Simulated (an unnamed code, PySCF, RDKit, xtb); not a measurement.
# Solving BGeCCl, step by step

Only the formula BGeCCl is given. Aim: find the structure of lowest free energy at 298.15 K, then its properties.

Plan: many cheap relaxations first (GFN2-xTB), then density-functional screening, relaxation at PBE0-D3(BJ)/def2-SVP, vibrations and a final energy. The numbers are computed, not measured.

7 further runs of the same task are left out: 7 set aside as unsound or not needed.

### Step 1. Drawing up candidates

A program enumerates the bonding patterns with one Lewis structure each (two rings at most, one unusual centre or charged pair), with their diastereomers. O–O, O–halogen and N–halogen bonds and N–N–N chains are not drawn. That gives 7 candidates, of which 1 could not be built in three dimensions.

```csv
label,SMILES,spin
c340,B#[C][Ge][Cl],singlet
c472,ClB=[C]=[Ge],singlet
c490,ClB=[C]=[Ge],triplet
c590,B#[C][Ge][Cl],triplet
c896,[C+]#[Ge-]=[B]Cl,singlet
c959,[B+]=[Ge-]#[C]Cl,singlet
```

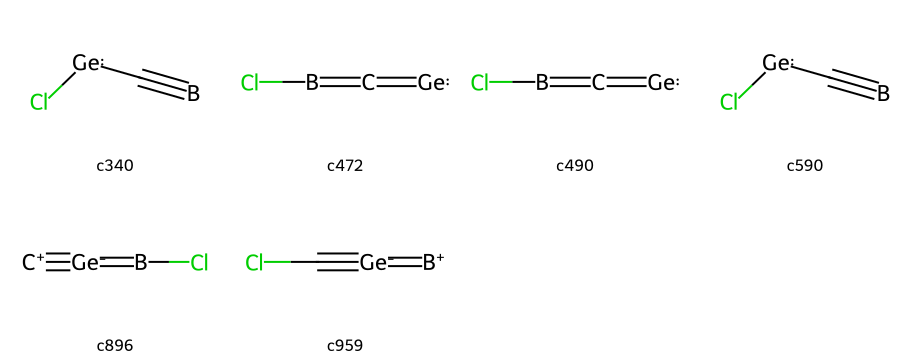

Structural formulas of the candidates.

Candidates are built by distance geometry, with a force field where one applies, in up to four conformers (letters a to d). 10 starts with atoms placed at random are added, to find patterns that the rules miss.

### Step 2. Search with GFN2-xTB

All 18 starts are relaxed the same way. One of them, c590a (enumerated, embedded by distance geometry and UFF), in full:

File start.xyz:

```xyz
4
c590a
C     -1.770312     3.163457     3.791818
B     -2.924745     2.357317     3.816357
Cl     1.517695     2.799562     3.721682
Ge    -0.195364     4.152113     3.732991
```

Run with:

```bash
xtb start.xyz --gfn 2 --opt --uhf 2
```

The log of the run, cut to the lines that bear on the results:

```text
* xtb version 6.7.1
[...]
          :  # basis functions                  28          :
[...]
          :  # electrons                        18          :
[...]
          :  Hamiltonian                  GFN2-xTB          :
[...]
          :  net charge                          0          :
          :  unpaired electrons                  2          :
[...]
   *** convergence criteria satisfied after 28 iterations ***
[...]
   *** GEOMETRY OPTIMIZATION CONVERGED AFTER 9 ITERATIONS ***
[...]
   *** convergence criteria satisfied after 3 iterations ***
[...]
         ::                     SUMMARY                     ::
         :::::::::::::::::::::::::::::::::::::::::::::::::::::
         :: total energy              -9.694220353327 Eh    ::
         :: gradient norm              0.000473567692 Eh/a0 ::
         :: HOMO-LUMO gap              1.473236741101 eV    ::
         ::.................................................::
         :: SCC energy                -9.756310277072 Eh    ::
         :: -> isotropic ES           -0.000183557452 Eh    ::
         :: -> anisotropic ES          0.001347559661 Eh    ::
         :: -> anisotropic XC          0.000486583300 Eh    ::
         :: -> dispersion             -0.003279033677 Eh    ::
         :: repulsion energy           0.062089923745 Eh    ::
         :: add. restraining           0.000000000000 Eh    ::
         :: total charge              -0.000000000000 e     ::
         :::::::::::::::::::::::::::::::::::::::::::::::::::::
[...]
        10        1.0000           -0.3107231              -8.4552 (HOMO)
        11                         -0.2565826              -6.9820 (LUMO)
[...]
     #   Z          covCN         q      C6AA      α(0)
     1   6 C        1.804    -0.224    37.823     9.938
     2   5 B        0.908     0.156    59.137    16.177
     3  17 Cl       0.812    -0.213   105.757    15.732
     4  32 Ge       1.709     0.281   249.736    33.039
[...]
     #   Z sym  total        # sym  WBO       # sym  WBO       # sym  WBO
 ---------------------------------------------------------------------------
     1   6 C    3.470 --     2 B    2.103     4 Ge   1.273
     2   5 B    2.414 --     1 C    2.103     4 Ge   0.267
     3  17 Cl   1.306 --     4 Ge   1.170
     4  32 Ge   2.711 --     1 C    1.273     3 Cl   1.170     2 B    0.267
 ---------------------------------------------------------------------------
[...]
molecular dipole:
                 x           y           z       tot (Debye)
 q only:       -0.831       0.551       0.024
   full:       -0.640       0.599       0.021       2.230
molecular quadrupole (traceless):
[...]
          | TOTAL ENERGY               -9.694220353327 Eh   |
          | GRADIENT NORM               0.000473567692 Eh/α |
          | HOMO-LUMO GAP               1.473236741101 eV   |
           -------------------------------------------------
[...]
```

### Step 3. What the search left

18 of the 18 relaxations converged; 9 ended on a minimum already found. 9 distinct structures remain:

```csv
label,start,SMILES after,spin,energy (kcal/mol)
c908,random and drawn,ClB=[C]=[Ge],singlet,0.0
c340a,drawn,B#[C][Ge][Cl],singlet,41.0
c714,random and drawn,[Cl][C]1[B][Ge]1 ‡,singlet,47.1
c490a,drawn,[Cl][B][C][Ge] ‡,triplet,63.5
c490b,drawn,[Cl][B][C][Ge] ‡,triplet,63.7
c590a,drawn,B#[C][Ge][Cl],triplet,72.7
c461,random,[B]1[C][Cl][Ge]1 ‡,singlet,87.3
c660,random,[Cl]1[B]2[Ge][C]12 ‡,singlet,88.0
c896a,drawn,[C][Ge][B][Cl] ‡,singlet,114.1
```

‡ marks the bonded skeleton alone, with all bonds drawn single: no Lewis structure was assigned that passes a check against the bond lengths.

GFN2-xTB has no spin polarisation, so it can't rank spin states and is rough for open shells.

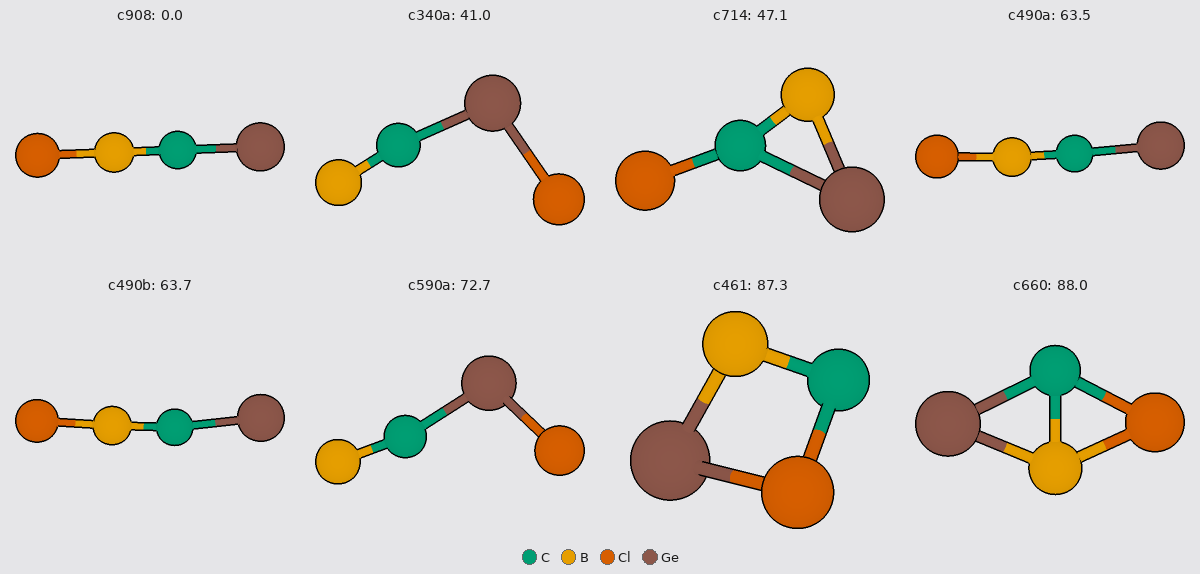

The 8 lowest minima that did not fall apart, with their GFN2-xTB energies in kcal/mol.

### Step 4. Screening with a density functional

A choice of the minima (the low ones first, few conformers of a pattern, up to a cap) and the lowest that fell apart get a single point at r2SCAN-D4/def2-SVP on the tight-binding geometry, and one at HF/STO-3G for comparison. The lowest singlets are also tried as triplets at the same geometry (label ending in t). The first, c908:

File input.yaml:

```yaml
crystal:
  periodic: [false, false, false]
  atoms:
    - {symbol: C, position_ang: [-0.500124, -0.339002, 0.384031]}
    - {symbol: B, position_ang: [0.369979, 0.249275, -0.496677]}
    - {symbol: Cl, position_ang: [1.421428, 0.957391, -1.555963]}
    - {symbol: Ge, position_ang: [-1.633563, -1.103155, 1.528459]}
basis:
  gaussian:
    orbitals: def2-SVP
hamiltonian:
  xc: {name: r2SCAN}
  dispersion: d4
scf:
  lower_state_search: "off"
output: {orbitals: {seedname: orbitals}}
```

Run with:

```bash
dft run input.yaml --threads 1 --pin off --max-ram 2610MiB --events-out events.jsonl --progress --plain --runs-dir runs
```

The log of the run, cut to the lines that bear on the results:

```text
Warning: RAYON_NUM_THREADS=1 ignored (pool sized by the plan → 1); use --threads N
Functional definition: r2SCAN
  name "r2SCAN"
[...]
858 factors; their error is unknown
[...]
mean field -70738.60422572 eV, -2599.5957569472 hartree, gradient 2.1e-6 eV, S^2 0.000000; 0 other end points of the search recorded, 0 dependent functions left out
reference -70738.60423366 eV, -2599.5957572388 hartree; 30, 30 occupied and 48, 48 virtual orbitals, 858 factors
Total energy: -70738.63160091 eV, -2599.5967629670 hartree
Checks for a lower state left out: stability, starts, cluster_reference, orbital_swaps, neighbouring_geometries, increment
```

It took 3.9 s on 1 thread of AMD EPYC (Zen 3), shared host.

Relative energies in kcal/mol, each column from its lowest structure that stays in one piece:

```csv
label,SMILES,spin,GFN2-xTB,HF/STO-3G,r2SCAN-D4/def2-SVP
c908,ClB=[C]=[Ge],singlet,0.0,0.0,0.0
c490a,[Cl][B][C][Ge] ‡,triplet,63.5,34.8,50.0
c714,[Cl][C]1[B][Ge]1 ‡,singlet,47.1,50.2,50.2
c340at,B#[C][Ge][Cl],triplet,–,–,79.0
c714t,[Cl][C]1[B][Ge]1 ‡,triplet,–,–,99.4
c340a,B#[C][Ge][Cl],singlet,41.0,107.7,105.1
```

‡ marks the bonded skeleton alone, with all bonds drawn single: no Lewis structure was assigned that passes a check against the bond lengths.

### Step 5. Refinement at PBE0-D3(BJ)/def2-SVP

3 candidates are relaxed at PBE0-D3(BJ)/def2-SVP (chosen among the lowest in one piece, with other spins of them); 1 did not finish. The first, c908:

Changes to input.yaml since step 4:

```diff
@@ -8,9 +8,5 @@
 basis:
-  gaussian:
-    orbitals: def2-SVP
-hamiltonian:
-  xc: {name: r2SCAN}
-  dispersion: d4
-scf:
-  lower_state_search: "off"
-output: {orbitals: {seedname: orbitals}}
+  gaussian: {orbitals: def2-SVP}
+scf: {lower_state_search: "off"}
+hamiltonian: {xc: pbe0, dispersion: d3bj}
+relax: {f_tol: 0.003}
```

Run with:

```bash
dft run input.yaml --threads 1 --pin off --max-ram 2610MiB --events-out events.jsonl --progress --plain --runs-dir runs
```

The log of the run, cut to the lines that bear on the results:

```text
Warning: RAYON_NUM_THREADS=1 ignored (pool sized by the plan → 1); use --threads N
[...]
Functional definition: PBE0
  name "PBE0"
[...]
835 factors; integrals over basis functions are off by at most 1.8e-4 eV
[...]
mean field -70727.09450332 eV, -2599.1727824503 hartree, gradient 3.2e-7 eV, S^2 0.000000; 0 other end points of the search recorded, 0 dependent functions left out
[...]
reference -70727.09452515 eV, -2599.1727832529 hartree; 30, 30 occupied and 48, 48 virtual orbitals, 835 factors
relax step   1: F+E_penalty+E_count = -70727.19655923 eV  Δ(F+E_penalty+E_count) = +0.000e0 eV  max|allowed force component| = 7.913e-1 eV/Å  Δτ_max = 0.0000 Å  (16 SCF iters, accepted)
[...]
relax step   4: F+E_penalty+E_count = -70727.23165122 eV  Δ(F+E_penalty+E_count) = -5.055e-5 eV  max|allowed force component| = 4.777e-3 eV/Å  Δτ_max = 0.0011 Å  (16 SCF iters, accepted)
[...]
relax step   5: F+E_penalty+E_count = -70727.23165194 eV  Δ(F+E_penalty+E_count) = -7.224e-7 eV  max|allowed force component| = 1.552e-4 eV/Å  Δτ_max = 0.0004 Å  (13 SCF iters, accepted)
Total energy: -70727.23167391 eV, -2599.1778233768 hartree
Atom 0 at    -0.511473    -0.346297     0.395179 Å, force     0.000058     0.000079    -0.000119 eV/Å
Atom 1 at     0.361626     0.242768    -0.486586 Å, force    -0.000153    -0.000085     0.000155 eV/Å
Atom 2 at     1.435122     0.967065    -1.570755 Å, force     0.000004    -0.000024     0.000018 eV/Å
Atom 3 at    -1.627555    -1.099027     1.522012 Å, force     0.000092     0.000029    -0.000054 eV/Å
Dipole moment:     0.030085     0.020344    -0.030439 e Å
Checks for a lower state left out: stability, starts, cluster_reference, orbital_swaps, neighbouring_geometries, increment
```

Wall time 24 s (1 thread of AMD EPYC (Zen 3), shared host).

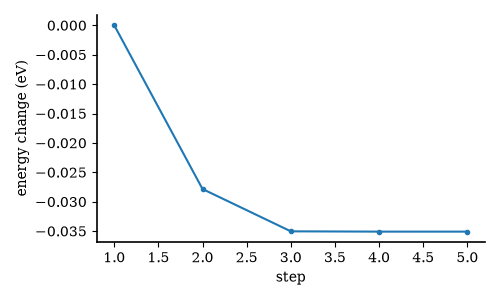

Energy along the run, all evaluated steps.

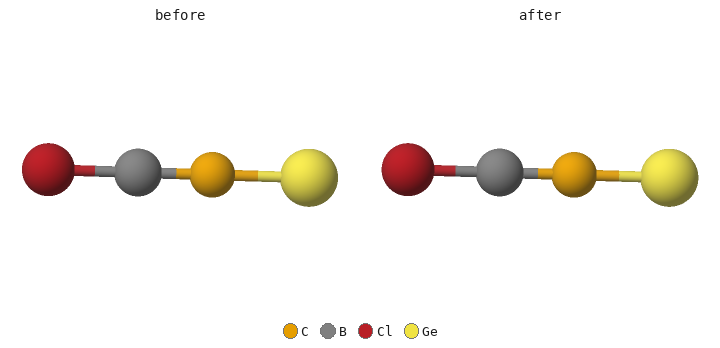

Before and after, at one scale.

After the run. Bond lengths: C1–B2 1.374 Å, B2–Cl3 1.689 Å, C1–Ge4 1.756 Å. Angles: C1–B2–Cl3 180.0°, B2–C1–Ge4 180.0°.

### Step 6. Ranking at PBE0-D3(BJ)/def2-SVP

```csv
label,spin,r2SCAN-D4/def2-SVP (kcal/mol),"PBE0-D3(BJ)/def2-SVP, relaxed (kcal/mol)",time
c908,singlet,0.0,0.0,24 s
c714,singlet,50.2,48.9,33 s
```

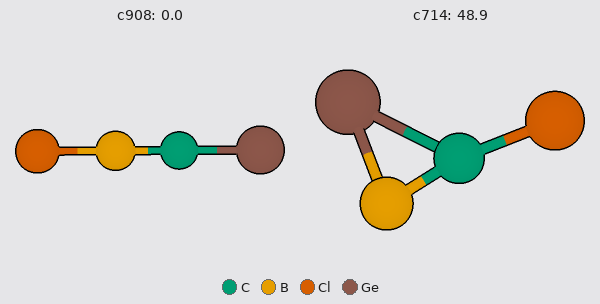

The relaxed structures, with energies at PBE0-D3(BJ)/def2-SVP in kcal/mol.

### Step 7. Vibrations and thermal terms

The lowest few in one piece go on as finalists. Harmonic vibrations at PBE0-D3(BJ)/def2-SVP test each finalist and give the zero-point energy and the thermal terms. The first, c908:

File input.yaml:

```yaml
crystal:
  periodic: [false, false, false]
  atoms:
    - {symbol: C, position_ang: [0.000000, 0.000000, -0.670143]}
    - {symbol: B, position_ang: [0.000000, 0.000000, 0.703468]}
    - {symbol: Cl, position_ang: [0.000000, 0.000000, 2.392380]}
    - {symbol: Ge, position_ang: [0.000000, 0.000000, -2.425704]}
basis:
  gaussian:
    orbitals: def2-SVP
scf:
  lower_state_search: off
hamiltonian:
  xc: pbe0
  dispersion: d3bj
phonons: {}
```

Run with:

```bash
dft run input.yaml --threads 1 --pin off --max-ram 2610MiB --events-out events.jsonl --progress --plain --runs-dir runs
```

The log of the run, cut to the lines that bear on the results:

```text
Warning: RAYON_NUM_THREADS=1 ignored (pool sized by the plan → 1); use --threads N
[... 2 set-up lines as earlier in the session ...]
[...]
835 factors; integrals over basis functions are off by at most 3.6e-4 eV
[...]
mean field -70727.12980845 eV, -2599.1740798903 hartree, gradient 6.9e-6 eV, S^2 0.000000; 0 other end points of the search recorded, 0 dependent functions left out
[...]
reference -70727.12983042 eV, -2599.1740806976 hartree; 30, 30 occupied and 48, 48 virtual orbitals, 835 factors
[...]
835 factors; integrals over basis functions are off by at most 3.6e-4 eV
mean field -70727.12980287 eV, -2599.1740796852 hartree, gradient 2.9e-6 eV, S^2 0.000000; 0 other end points of the search recorded, 0 dependent functions left out
[...]
reference -70727.12982484 eV, -2599.1740804925 hartree; 30, 30 occupied and 48, 48 virtual orbitals, 835 factors
[...]
835 factors; integrals over basis functions are off by at most 3.6e-4 eV
[...]
835 factors; integrals over basis functions are off by at most 3.5e-4 eV
mean field -70727.12973656 eV, -2599.1740772483 hartree, gradient 1.9e-6 eV, S^2 0.000000; 0 other end points of the search recorded, 0 dependent functions left out
[...]
reference -70727.12975853 eV, -2599.1740780556 hartree; 30, 30 occupied and 48, 48 virtual orbitals, 835 factors
Total energy: -70727.23167462 eV, -2599.1778234026 hartree
Atom 0 at     0.000000     0.000000    -0.670143 Å, force    -0.000000    -0.000000     0.000107 eV/Å
Atom 1 at     0.000000     0.000000     0.703468 Å, force     0.000000     0.000000    -0.000191 eV/Å
Atom 2 at     0.000000     0.000000     2.392380 Å, force    -0.000000    -0.000000    -0.000019 eV/Å
Atom 3 at     0.000000     0.000000    -2.425704 Å, force     0.000000     0.000000     0.000102 eV/Å
Dipole moment:     0.000000    -0.000000     0.047386 e Å
Vibrations: 76.53 76.53 373.46 386.02 386.02 984.80 1820.50 cm⁻¹, zero-point energy 0.254406 eV
Checks for a lower state left out: stability, starts, cluster_reference, orbital_swaps, neighbouring_geometries, increment
```

It took 90 s on 1 thread of AMD EPYC (Zen 3), shared host.

### Step 8. Zero-point energy and free-energy terms

At 298.15 K and 1 atm, ideal gas, rigid rotor and harmonic oscillator:

```csv
label,SMILES,spin,point group,lowest mode (cm⁻¹),zero-point (kcal/mol),G − E (kcal/mol)
c908,ClB=[C]=[Ge],singlet,C∞v,77,5.9,-11.7
c714,[Cl][C]1[B][Ge]1 ‡,singlet,Cs,146,5.8,-12.4
```

‡ marks the bonded skeleton alone, with all bonds drawn single: no Lewis structure was assigned that passes a check against the bond lengths.

### Step 9. Last filter: a higher level

Single points at CCSD(T)/def2-TZVPP on the refined geometries decide the order.

c908, CCSD(T)/def2-TZVPP:

File input.yaml:

```yaml
crystal:
  periodic: [false, false, false]
  atoms:
    - symbol: C
      position_ang: [0.000000, 0.000000, -0.670143]
    - symbol: B
      position_ang: [0.000000, 0.000000, 0.703468]
    - symbol: Cl
      position_ang: [0.000000, 0.000000, 2.392380]
    - symbol: Ge
      position_ang: [0.000000, 0.000000, -2.425704]
basis:
  gaussian:
    orbitals: def2-TZVPP
correlation:
  method: ccsd_t
  frozen_orbitals: {B: 1, Cl: 5, Ge: 9, C: 1}
```

Run with:

```bash
dft run input.yaml --threads 1 --pin off --max-ram 2610MiB --events-out events.jsonl --progress --plain --runs-dir runs
```

The log of the run, cut to the lines that bear on the results:

```text
Warning: RAYON_NUM_THREADS=1 ignored (pool sized by the plan → 1); use --threads N
Functional definition: HF
  name "HF"
[...]
969 factors; integrals over basis functions are off by at most 1.2e-3 eV
[...]
mean field -70679.15676755 eV, -2597.4111031542 hartree, gradient 2.8e-6 eV, S^2 0.000000; 0 other end points of the search recorded, 0 dependent functions left out
16 core orbitals not correlated: weight in the atoms' cores, before any rotation towards them, 1.000 or more for the frozen orbitals, at most 0.000 for the correlated occupied ones
reference -70679.15676755 eV, -2597.4111031542 hartree; 14, 14 occupied and 122, 122 virtual orbitals, 969 factors
second order -17.71322181 eV of doubles, -0.00000000 eV of singles
cycle   1  -17.33412784 eV  change    3.8e-1 eV  update   1.3e-1
[...]
cycle  10  -18.01773019 eV  change    1.3e-5 eV  update   1.6e-5
perturbative correction -1.07040771 eV, -0.0393367577 hartree
Total energy: -70698.24490545 eV, -2598.1125792836 hartree
```

Wall time 34 s (1 thread of AMD EPYC (Zen 3), shared host); peak memory 0.66 GiB.

### Step 10. c714 at CCSD(T)/def2-TZVPP

File input.yaml:

```yaml
crystal:
  periodic: [false, false, false]
  atoms:
    - {symbol: C, position_ang: [-0.323926, 0.363794, -0.316854]}
    - {symbol: B, position_ang: [0.945768, 0.545863, -0.829585]}
    - {symbol: Cl, position_ang: [-1.925608, 0.424559, 0.129488]}
    - {symbol: Ge, position_ang: [1.180847, -1.060886, 0.207651]}
basis:
  gaussian: {orbitals: def2-TZVPP}
correlation: {method: ccsd_t, frozen_orbitals: {B: 1, Cl: 5, Ge: 9, C: 1}}
```

Run with:

```bash
dft run input.yaml --threads 1 --pin off --max-ram 2610MiB --events-out events.jsonl --progress --plain --runs-dir runs
```

The log of the run, cut to the lines that bear on the results:

```text
Warning: RAYON_NUM_THREADS=1 ignored (pool sized by the plan → 1); use --threads N
[... 2 set-up lines as earlier in the session ...]
[...]
969 factors; integrals over basis functions are off by at most 1.0e-3 eV
[...]
mean field -70676.67130961 eV, -2597.3197642596 hartree, gradient 9.5e-6 eV, S^2 0.000000; 0 other end points of the search recorded, 0 dependent functions left out; unrestricted orbitals would lower it
16 core orbitals not correlated: weight in the atoms' cores, before any rotation towards them, 1.000 or more for the frozen orbitals, at most 0.000 for the correlated occupied ones
reference -70676.67130961 eV, -2597.3197642596 hartree; 14, 14 occupied and 122, 122 virtual orbitals, 969 factors
second order -18.15930837 eV of doubles, -0.00000000 eV of singles
cycle   1  -17.71677850 eV  change    4.4e-1 eV  update   1.3e-1
[...]
cycle  12  -18.46715824 eV  change   -1.4e-5 eV  update   1.2e-5
perturbative correction -1.12706461 eV, -0.0414188604 hartree
Total energy: -70696.26553245 eV, -2598.0398386676 hartree
```

Run time: 52 s. Hardware: 1 thread of AMD EPYC (Zen 3), shared host; peak memory 0.74 GiB.

For c714 the log finds that unrestricted Hartree-Fock orbitals lie lower, a sign to watch the closed-shell reference there.

### Step 11. Free energies and the winner

Energies in kcal/mol from c908; G adds the thermal terms to the CCSD(T)/def2-TZVPP energy. The columns left of the relaxed level are at the tight-binding geometries.

```csv
label,SMILES,spin,GFN2-xTB,HF/STO-3G,r2SCAN-D4/def2-SVP,PBE0-D3(BJ)/def2-SVP,HF/def2-TZVPP,MP2/def2-TZVPP,CCSD(T)/def2-TZVPP,G,share at equilibrium,T1
c908,ClB=[C]=[Ge],singlet,0.0,0.0,0.0,0.0,0.0,0.0,0.0,0.0,100.0 %,0.016
c714,[Cl][C]1[B][Ge]1 ‡,singlet,47.1,50.2,50.2,48.9,57.3,47.0,45.6,44.9,< 0.1 %,0.016
```

‡ marks the bonded skeleton alone, with all bonds drawn single: no Lewis structure was assigned that passes a check against the bond lengths.

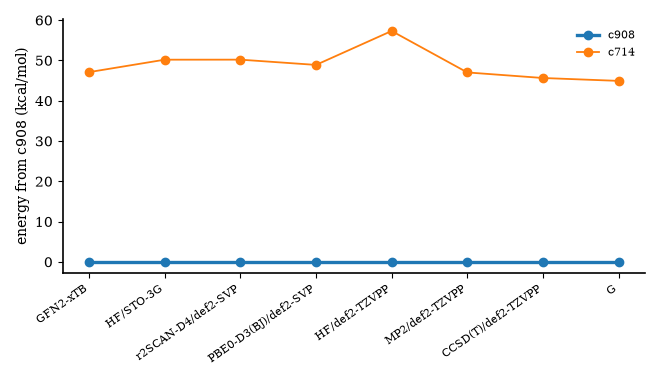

The finalists at each level, measured from c908.

Lowest found: c908, `ClB=[C]=[Ge]`, a singlet of point group C∞v. Bond lengths: C1–B2 1.374 Å, B2–Cl3 1.689 Å, C1–Ge4 1.756 Å. Angles: C1–B2–Cl3 180.0°, B2–C1–Ge4 180.0°.

```xyz
4

C     0.0000    0.0000   -0.6701
B     0.0000    0.0000    0.7035
Cl    0.0000    0.0000    2.3924
Ge    0.0000    0.0000   -2.4257
```

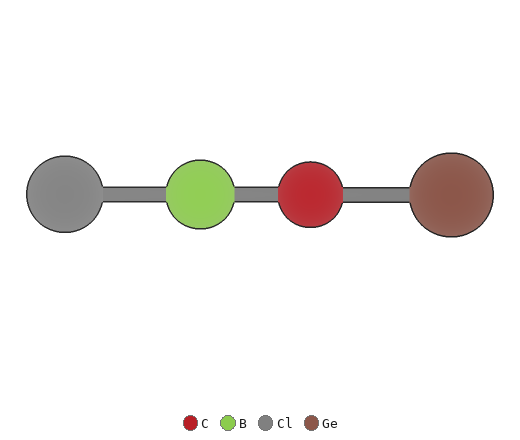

The lowest structure found, seen from a chosen angle (carbon red, boron green, chlorine grey, germanium brown).

(Continued in part 2 of 2.)
